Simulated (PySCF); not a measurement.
# C₈H₆O, SMILES `c1ccc2occc2c1`: electronic structure

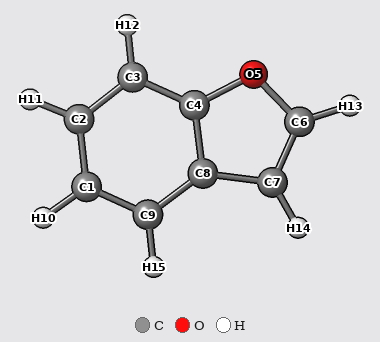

The molecule, with its atoms numbered as below. No frequency check shows the geometry to be a minimum.

Geometry (Å), atoms numbered from 1:

```
C1       2.1246    0.6867    0.0000
C2       2.0978   -0.7096    0.0000
C3       0.9077   -1.4086    0.0000
C4      -0.2609   -0.6629    0.0000
O5      -1.5349   -1.1206    0.0000
C6      -2.3327   -0.0270    0.0000
C7      -1.6293    1.1285    0.0000
C8      -0.2516    0.7471    0.0000
C9       0.9637    1.4282    0.0000
H10      3.0799    1.1906    0.0000
H11      3.0305   -1.2532    0.0000
H12      0.8788   -2.4865    0.0000
H13     -3.3900   -0.2109    0.0000
H14     -2.0241    2.1237    0.0000
H15      0.9878    2.5072    0.0000
```

## 1. Bonding charge

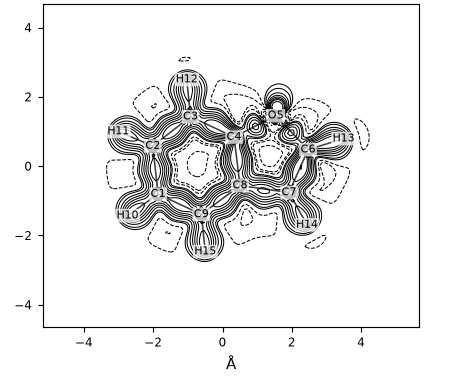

Deformation density (molecule less spherical, spin-averaged free atoms) in the molecular plane; contours at ±0.05 to ±0.8 e/Å³; solid lines: gain, dashed lines: loss.

Method: HF/6-31G*; geometry: GFN2-xTB; program: PySCF.

Q: How much density has each bond in this plane gained at its critical point, relative to the free atoms?

A: The five largest and four smallest: C6–C7: +0.77 e/Å³ at the bond critical point (bond length 1.35 Å, Mayer order 1.8). C6–H13: +0.74 e/Å³ at the bond critical point (bond length 1.07 Å, Mayer order 0.9). C4–C8: +0.74 e/Å³ at the bond critical point (bond length 1.41 Å, Mayer order 1.4). C1–C9: +0.73 e/Å³ at the bond critical point (bond length 1.38 Å, Mayer order 1.5). C3–C4: +0.72 e/Å³ at the bond critical point (bond length 1.39 Å, Mayer order 1.4). C1–H10: +0.68 e/Å³ at the bond critical point (bond length 1.08 Å, Mayer order 0.9). C7–C8: +0.63 e/Å³ at the bond critical point (bond length 1.43 Å, Mayer order 1.2). C4–O5: +0.19 e/Å³ at the bond critical point (bond length 1.35 Å, Mayer order 0.9). O5–C6: +0.18 e/Å³ at the bond critical point (bond length 1.35 Å, Mayer order 0.9). In all, 3.7 electrons gather in the regions of gain relative to the promolecule.

## 2. Local ionisation energy

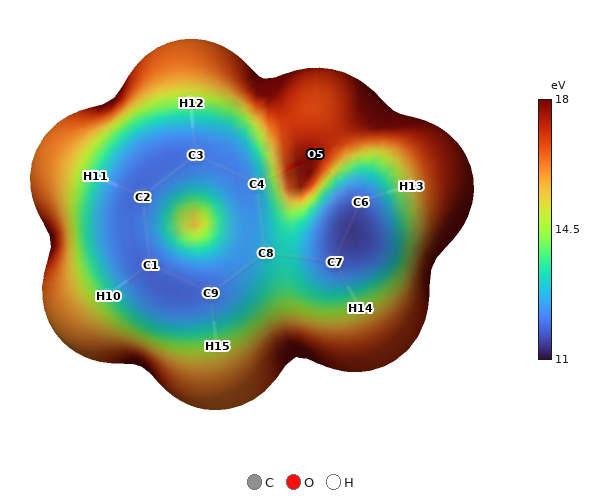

Average local ionisation energy on the surface of electron density 0.001 a.u.

Q: Locate the minima of the map.

A: The lowest value is 11.4 eV, off the C6–C7 bond (2.1 to 2.2 Å from its atoms), and at like points elsewhere. Further minima include 11.9 eV, off the molecular plane, over C2 (2.0 Å), and at like points elsewhere. For comparison, the highest occupied orbital lies at −8.0 eV.

## 3. Magnetic shielding

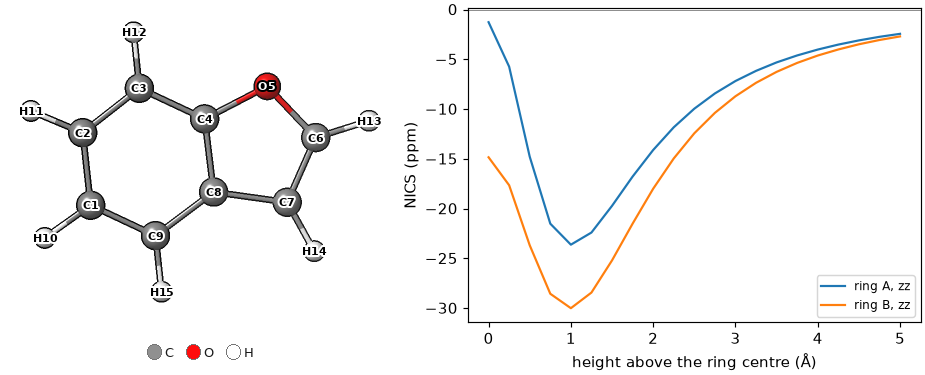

GIAO NICS scans along the ring normals; ring A: 5-membered ring C4/O5/C6/C7/C8; ring B: 6-membered ring C1/C2/C3/C4/C8/C9.

PySCF calculation, B3LYP/6-31G*, gas phase; geometry: GFN2-xTB.

Q: What does each scan say about the ring current?

A: Ring A is strongly diatropic (aromatic): NICSzz reaches −23.6 ppm at 1.00 Å; NICS(0) = −11.1, NICS(1) = −9.7, NICS(1)zz = −23.6 ppm. Ring B is strongly diatropic (aromatic): NICSzz reaches −30.0 ppm at 1.00 Å; NICS(0) = −11.4, NICS(1) = −11.9, NICS(1)zz = −30.0 ppm.

## 4. The π system

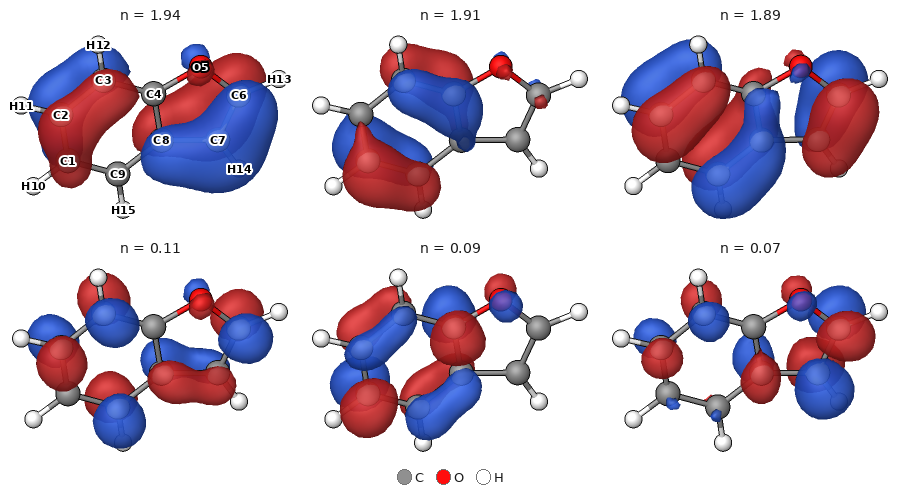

Natural orbitals of the π active space, CASSCF(10,9), singlet state, in order of falling occupation. Only those nearest the frontier are drawn.

Method: 6-31G* basis; geometry: GFN2-xTB; program: PySCF.

Q: How multiconfigurational is the state?

A: The leading determinant weighs 0.86; the effective number of unpaired electrons, Σ n²(2−n)², is 0.19; the most occupied of the weakly occupied orbitals holds 0.11 e, as in an ordinary closed-shell π system. The active space lowers the energy by 2.71 eV against Hartree–Fock.

Q: Where does the lowest triplet lie relative to the singlet, at this geometry and within this active space?

A: 4.03 eV above it by strongly contracted NEVPT2 (+3.66 eV by CASSCF); a small basis tends to put such gaps a few tenths of an eV too high. This is a vertical energy for π states alone; a state that uses lone pairs or σ orbitals may lie lower.

The PySCF runs shown took 2.8 s, 49 s and 66 s on 1 thread of Intel(R) Xeon(R) Platinum 8488C (Sapphire Rapids), on a shared host.
